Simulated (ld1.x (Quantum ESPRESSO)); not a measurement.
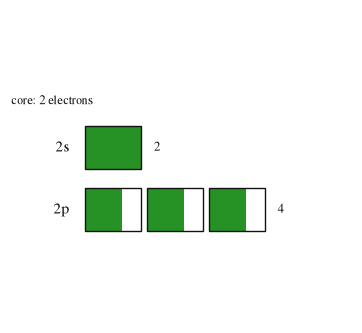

The valence shells of the reference configuration: a box for each of the 2l + 1 orbitals, shaded by the share of the shell that is filled, with the electron count at the right.

**Run report: O, pseudopotential generation (part 1 of 2)**

Oxygen (O, Z = 8), core [He], reference valence 2s2 2p4, valence charge 6. Computed at this level: PAW potential, LDA (PZ), scalar-relativistic, made with ld1.x (Quantum ESPRESSO) 7.5.

Input:
```
 &input
   title='O', zed=8., rel=1, dft='PZ', iswitch=3,
   config='[He] 2s2 2p4 3d-2',
   nld=3, rlderiv=2.00, eminld=-4.0, emaxld=5.0, deld=0.02
 /
 &inputp
   pseudotype=3, lpaw=.true., tm=.true., lloc=-1, rcloc=0.90,
   nlcc=.true., new_core_ps=.true., rcore=0.75,
   which_augfun='PSQ', rmatch_augfun_nc=.true.,
   file_pseudopw='O.UPF', file_wfcaegen='ae.wfc', file_wfcncgen='nc.wfc', file_beta='beta', file_chi='chi', file_wfcusgen='us.wfc'
 /
5
2S  1  0   2.00   0.00  0.75  0.95  0.0
2S  1  0   0.00   3.15  0.75  0.95  0.0
2P  2  1   4.00   0.00  1.40  1.70  0.0
2P  2  1   0.00  -0.15  1.40  1.70  0.0
3D  3  2  -2.00  -0.20  1.35  1.85  0.0
 &test
   configts(1)='2s2 2p4'
 /
```

Input of the test run:
```
 &input
   title='O', zed=8., rel=1, dft='PZ', iswitch=2,
   config='[He] 2s2 2p4 3d-2'
 /
 &test
   file_pseudo='O.UPF', nconf=10,
   configts(1)='2s2 2p4',
   configts(2)='2s2 2p3',
   configts(3)='2s2 2p2',
   configts(4)='2s2 2p1',
   configts(5)='2s2 2p3.5',
   configts(6)='2s1 2p5',
   configts(7)='2s2 2p4.3',
   configts(8)='2s1 2p4',
   configts(9)='2s2 2p4', lsdts(9)=1,
   configts(10)='2s2 2p3', lsdts(10)=1
 /
```

Run as:
```bash
ld1.x < O.in > O.out
```

Output:
```
     Program LD1 v.7.5

     !!!!!!!!!!!!!!!!!!! WARNING !!!!!!!!!!!!!!!!!!!!!!!
     Message from routine ld1_readin:
     US requires at least two energies per channel 3D
     !!!!!!!!!!!!!!!!!!!!!!!!!!!!!!!!!!!!!!!!!!!!!!!!!!!
     --------------------------- All-electron run ----------------------------

     O
     scalar relativistic calculation

     atomic number is  8.00
     dft =PZ   lsd =0 sic =0 latt =0  beta=0.20 tr2=1.0E-14
     Exchange-correlation= PZ
                           (   1   1   0   0   0   0   0)
     mesh =1095 r(mesh) =  99.04343 a.u. xmin = -7.00 dx = 0.01250
     1 Ry =  13.60569312 eV, c = 137.03599908

     n l     nl                  e(Ry)          e(Ha)          e(eV)
     1 0     1S 1( 2.00)       -37.5495       -18.7748      -510.8874
     2 0     2S 1( 2.00)        -1.7458        -0.8729       -23.7531
     2 1     2P 1( 4.00)        -0.6761        -0.3380        -9.1985

     final scf error:  3.1E-15 reached in  28 iterations

     Etot =    -149.049789 Ry,     -74.524894 Ha,   -2027.925687 eV

     Ekin =     148.542013 Ry,      74.271007 Ha,    2021.017051 eV
     Encl =    -354.748318 Ry,    -177.374159 Ha,   -4826.596752 eV
     Eh   =      72.697341 Ry,      36.348671 Ha,     989.097716 eV
     Exc  =     -15.540825 Ry,      -7.770413 Ha,    -211.443701 eV

     normalization and overlap integrals

     s(1S/1S) =  1.000000  <r> =   0.2007  <r2> =    0.0544  r(max) =   0.1298
     s(2S/2S) =  1.000000  <r> =   1.1473  <r2> =    1.6045  r(max) =   0.8786
     s(2P/2P) =  1.000000  <r> =   1.2645  <r2> =    2.1318  r(max) =   0.8151

     ------------------------ End of All-electron run ------------------------

     --------------------- Generating PAW atomic setup --------------------

      Generating local potential from pseudized AE potential:
      Matching radius rcloc =   0.9000

      Local pseudo, rcloc= 0.901 Estimated cut-off energy=    29.91 Ry

      Computing core charge for nlcc:

       r > 0.76 : true rho core
      Core charge pseudized with two Bessel functions
      Integrated core pseudo-charge :   0.14
      Wfc-us  2S rcutus= 0.947  Estimated cut-off energy=    50.40 Ry
      Wfc-us  2S rcutus= 0.947  Estimated cut-off energy=    62.75 Ry
      Wfc-us  2P rcutus= 1.683  Estimated cut-off energy=    28.02 Ry
      Wfc-us  2P rcutus= 1.683  Estimated cut-off energy=    32.49 Ry
      Wfc-us  3D rcutus= 1.860  Estimated cut-off energy=    29.07 Ry

     Required augmentation: PSQ   radius:    1.850000

     Q pseudized with Bessel functions
     Expected ecutrho=     423.3201 due to l1=  0   l2=  2

     Estimated PAW energy =  -40.163357 Ryd

     The PAW screened D coefficients
     2.27013     2.11154     0.00000     0.00000     0.00000
     2.11154     1.98002     0.00000     0.00000     0.00000
     0.00000     0.00000    -0.62150    -0.34456     0.00000
     0.00000     0.00000    -0.34456    -0.18607     0.00000
     0.00000     0.00000     0.00000     0.00000    -0.00207

     The PAW descreened D coefficients (US)
     1.13344     0.97186     0.00000     0.00000     0.00000
     0.97186     0.83441     0.00000     0.00000     0.00000
     0.00000     0.00000     1.98424     1.35322     0.00000
     0.00000     0.00000     1.35322     0.91016     0.00000
     0.00000     0.00000     0.00000     0.00000     0.00234

     ------------------- End of pseudopotential generation -------------------

     --------------------------- All-electron run ----------------------------

     O
     scalar relativistic calculation

     atomic number is  8.00
     dft = SLA  PZ   NOGX NOGC   lsd =0 sic =0 latt =0  beta=0.20 tr2=1.0E-14
     Exchange-correlation=  SLA  PZ   NOGX NOGC
                           (   1   1   0   0   0   0   0)
     mesh =1095 r(mesh) =  99.04343 a.u. xmin = -7.00 dx = 0.01250
     1 Ry =  13.60569312 eV, c = 137.03599908

     n l     nl                  e(Ry)          e(Ha)          e(eV)
     1 0     1S 1( 2.00)       -37.5495       -18.7748      -510.8874
     2 0     2S 1( 2.00)        -1.7458        -0.8729       -23.7531
     2 1     2P 1( 4.00)        -0.6761        -0.3380        -9.1985

     final scf error:  3.1E-15 reached in  28 iterations

     Etot =    -149.049789 Ry,     -74.524894 Ha,   -2027.925687 eV

     Ekin =     148.542013 Ry,      74.271007 Ha,    2021.017051 eV
     Encl =    -354.748318 Ry,    -177.374159 Ha,   -4826.596752 eV
     Eh   =      72.697341 Ry,      36.348671 Ha,     989.097716 eV
     Exc  =     -15.540825 Ry,      -7.770413 Ha,    -211.443701 eV

     normalization and overlap integrals

     s(1S/1S) =  1.000000  <r> =   0.2007  <r2> =    0.0544  r(max) =   0.1298
     s(2S/2S) =  1.000000  <r> =   1.1473  <r2> =    1.6045  r(max) =   0.8786
     s(2P/2P) =  1.000000  <r> =   1.2645  <r2> =    2.1318  r(max) =   0.8151

     ------------------------ End of All-electron run ------------------------

     Computing logarithmic derivative in   1.99238
     Computing logarithmic derivative in   1.99238
     Computing the partial wave expansion
     R is outside the sphere for l=    0 j= 0.00
     R is outside the sphere for l=    0 j= 0.00
     R is outside the sphere for l=    1 j= 0.00
     R is outside the sphere for l=    1 j= 0.00
     R is outside the sphere for l=    2 j= 0.00

     ---------------------- Testing the pseudopotential ----------------------

     O
     scalar relativistic calculation

     atomic number is  8.00   valence charge is  6.00
     dft = SLA  PZ   NOGX NOGC   lsd =0 sic =0 latt =0  beta=0.20 tr2=1.0E-14
     mesh =1095 r(mesh) =  99.04343 xmin = -7.00 dx = 0.01250

     n l     nl             e AE (Ry)        e PS (Ry)    De AE-PS (Ry)
     1 0     2S   1( 2.00)       -1.74582       -1.74584        0.00002
     2 1     2P   1( 4.00)       -0.67608       -0.67608        0.00000

     eps = 4.4E-17  iter =  4

     Etot =    -149.049789 Ry,     -74.524894 Ha,   -2027.925687 eV
     Etotps =   -40.163408 Ry,     -20.081704 Ha,    -546.451010 eV

     Ekin =      33.238741 Ry,      16.619371 Ha,     452.236113 eV
     Encl =     -85.166634 Ry,     -42.583317 Ha,   -1158.751080 eV
     Ehrt =      27.305306 Ry,      13.652653 Ha,     371.507619 eV
     Ecxc =     -15.540823 Ry,      -7.770411 Ha,    -211.443662 eV
     (Ecc =      -0.123891 Ry,      -0.061945 Ha,      -1.685618 eV)

     ---------------------- End of pseudopotential test ----------------------
```

Output of the test run (extracts):
```
     ---------------------- Testing the pseudopotential ----------------------

     O
     scalar relativistic calculation

     atomic number is  8.00   valence charge is  6.00
     dft =SLA  PZ   NOGX NOGC   lsd =0 sic =0 latt =0  beta=0.20 tr2=1.0E-14
     mesh =1095 r(mesh) =  99.04343 xmin = -7.00 dx = 0.01250

     n l     nl             e AE (Ry)        e PS (Ry)    De AE-PS (Ry)
     1 0     2S   1( 2.00)       -1.74582       -1.74584        0.00002
     2 1     2P   1( 4.00)       -0.67608       -0.67608        0.00000

     eps = 4.4E-17  iter =  4

     Etot =    -149.049789 Ry,     -74.524894 Ha,   -2027.925687 eV
     Etotps =   -40.163408 Ry,     -20.081704 Ha,    -546.451010 eV

     Ekin =      33.238741 Ry,      16.619371 Ha,     452.236113 eV
     Encl =     -85.166634 Ry,     -42.583317 Ha,   -1158.751080 eV
     Ehrt =      27.305306 Ry,      13.652653 Ha,     371.507619 eV
     Ecxc =     -15.540823 Ry,      -7.770411 Ha,    -211.443662 eV
     (Ecc =      -0.123891 Ry,      -0.061945 Ha,      -1.685618 eV)

     ---------------------- End of pseudopotential test ----------------------

     ---------------------- Testing the pseudopotential ----------------------

     O
     scalar relativistic calculation

     atomic number is  8.00   valence charge is  6.00
     dft =SLA  PZ   NOGX NOGC   lsd =0 sic =0 latt =0  beta=0.20 tr2=1.0E-14
     mesh =1095 r(mesh) =  99.04343 xmin = -7.00 dx = 0.01250

     n l     nl             e AE (Ry)        e PS (Ry)    De AE-PS (Ry)
     1 0     2S   1( 2.00)       -2.89559       -2.89589        0.00030
     2 1     2P   1( 3.00)       -1.80713       -1.80743        0.00030

     eps = 2.2E-16  iter =  7

     Etot =    -147.830923 Ry,     -73.915462 Ha,   -2011.342178 eV
     Etotps =   -38.944380 Ry,     -19.472190 Ha,    -529.865280 eV
     dEtot_ae =       1.218865 Ry
     dEtot_ps =       1.219029 Ry,   Delta E=      -0.000163 Ry

     Ekin =      32.033386 Ry,      16.016693 Ha,     435.836415 eV
     Encl =     -77.134161 Ry,     -38.567081 Ha,   -1049.463727 eV
     Ehrt =      20.798948 Ry,      10.399474 Ha,     282.984105 eV
     Ecxc =     -14.642552 Ry,      -7.321276 Ha,    -199.222073 eV
     (Ecc =      -0.123891 Ry,      -0.061945 Ha,      -1.685618 eV)

     ---------------------- End of pseudopotential test ----------------------

     ---------------------- Testing the pseudopotential ----------------------

     O
     scalar relativistic calculation

     atomic number is  8.00   valence charge is  6.00
     dft =SLA  PZ   NOGX NOGC   lsd =0 sic =0 latt =0  beta=0.20 tr2=1.0E-14
     mesh =1095 r(mesh) =  99.04343 xmin = -7.00 dx = 0.01250

     n l     nl             e AE (Ry)        e PS (Ry)    De AE-PS (Ry)
     1 0     2S   1( 2.00)       -4.26417       -4.26556        0.00139
     2 1     2P   1( 2.00)       -3.18620       -3.18744        0.00123

     eps = 3.7E-17  iter =  7

     Etot =    -145.353407 Ry,     -72.676704 Ha,   -1977.633852 eV
     Etotps =   -36.466036 Ry,     -18.233018 Ha,    -496.145690 eV
     dEtot_ae =       3.696382 Ry
     dEtot_ps =       3.697373 Ry,   Delta E=      -0.000991 Ry

     Ekin =      29.512642 Ry,      14.756321 Ha,     401.539950 eV
     Encl =     -66.753703 Ry,     -33.376851 Ha,    -908.230396 eV
     Ehrt =      14.308347 Ry,       7.154173 Ha,     194.674974 eV
     Ecxc =     -13.533321 Ry,      -6.766661 Ha,    -184.130218 eV
     (Ecc =      -0.123891 Ry,      -0.061945 Ha,      -1.685618 eV)

     ---------------------- End of pseudopotential test ----------------------

     ---------------------- Testing the pseudopotential ----------------------

     O
     scalar relativistic calculation

     atomic number is  8.00   valence charge is  6.00
     dft =SLA  PZ   NOGX NOGC   lsd =0 sic =0 latt =0  beta=0.20 tr2=1.0E-14
     mesh =1095 r(mesh) =  99.04343 xmin = -7.00 dx = 0.01250

     n l     nl             e AE (Ry)        e PS (Ry)    De AE-PS (Ry)
     1 0     2S   1( 2.00)       -5.81386       -5.81669        0.00283
     2 1     2P   1( 1.00)       -4.78017       -4.78143        0.00126

     eps = 6.7E-17  iter =  7

     Etot =    -141.387157 Ry,     -70.693579 Ha,   -1923.670271 eV
     Etotps =   -32.498179 Ry,     -16.249089 Ha,    -442.160249 eV
     dEtot_ae =       7.662632 Ry
     dEtot_ps =       7.665230 Ry,   Delta E=      -0.002598 Ry

     Ekin =      25.472280 Ry,      12.736140 Ha,     346.568028 eV
     Encl =     -54.180089 Ry,     -27.090044 Ha,    -737.157660 eV
     Ehrt =       8.487365 Ry,       4.243682 Ha,     115.476478 eV
     Ecxc =     -12.277735 Ry,      -6.138867 Ha,    -167.047094 eV
     (Ecc =      -0.123891 Ry,      -0.061945 Ha,      -1.685618 eV)

     ---------------------- End of pseudopotential test ----------------------

     ---------------------- Testing the pseudopotential ----------------------

     O
     scalar relativistic calculation

     atomic number is  8.00   valence charge is  6.00
     dft =SLA  PZ   NOGX NOGC   lsd =0 sic =0 latt =0  beta=0.20 tr2=1.0E-14
     mesh =1095 r(mesh) =  99.04343 xmin = -7.00 dx = 0.01250

     n l     nl             e AE (Ry)        e PS (Ry)    De AE-PS (Ry)
     1 0     2S   1( 2.00)       -2.28990       -2.28999        0.00008
     2 1     2P   1( 3.50)       -1.20764       -1.20771        0.00007

     eps = 2.2E-16  iter =  7

     Etot =    -148.581903 Ry,     -74.290952 Ha,   -2021.559778 eV
     Etotps =   -39.695481 Ry,     -19.847741 Ha,    -540.084539 eV
     dEtot_ae =       0.467886 Ry
     dEtot_ps =       0.467927 Ry,   Delta E=      -0.000041 Ry

     Ekin =      32.784378 Ry,      16.392189 Ha,     446.054181 eV
     Encl =     -81.457175 Ry,     -40.728588 Ha,   -1108.281326 eV
     Ehrt =      24.100016 Ry,      12.050008 Ha,     327.897427 eV
     Ecxc =     -15.122700 Ry,      -7.561350 Ha,    -205.754821 eV
     (Ecc =      -0.123891 Ry,      -0.061945 Ha,      -1.685618 eV)

     ---------------------- End of pseudopotential test ----------------------

     ---------------------- Testing the pseudopotential ----------------------

     O
     scalar relativistic calculation

     atomic number is  8.00   valence charge is  6.00
     dft =SLA  PZ   NOGX NOGC   lsd =0 sic =0 latt =0  beta=0.20 tr2=1.0E-14
     mesh =1095 r(mesh) =  99.04343 xmin = -7.00 dx = 0.01250

     n l     nl             e AE (Ry)        e PS (Ry)    De AE-PS (Ry)
     1 0     2S   1( 1.00)       -1.77955       -1.77964        0.00009
     2 1     2P   1( 5.00)       -0.70544       -0.70543       -0.00001

     eps = 1.5E-15  iter =  7

     Etot =    -147.977870 Ry,     -73.988935 Ha,   -2013.341482 eV
     Etotps =   -39.091429 Ry,     -19.545714 Ha,    -531.865985 eV
     dEtot_ae =       1.071919 Ry
     dEtot_ps =       1.071980 Ry,   Delta E=      -0.000060 Ry

     Ekin =      32.056777 Ry,      16.028388 Ha,     436.154670 eV
     Encl =     -82.823287 Ry,     -41.411643 Ha,   -1126.868221 eV
     Ehrt =      27.102836 Ry,      13.551418 Ha,     368.752867 eV
     Ecxc =     -15.427755 Ry,      -7.713878 Ha,    -209.905301 eV
     (Ecc =      -0.123891 Ry,      -0.061945 Ha,      -1.685618 eV)

     ---------------------- End of pseudopotential test ----------------------
```

(Continued in part 2.) Outcome of the run: generated, but the overlap operator is not positive, so unusable.

The run behind this took 1.7 s of wall time on one thread (processor not recorded).
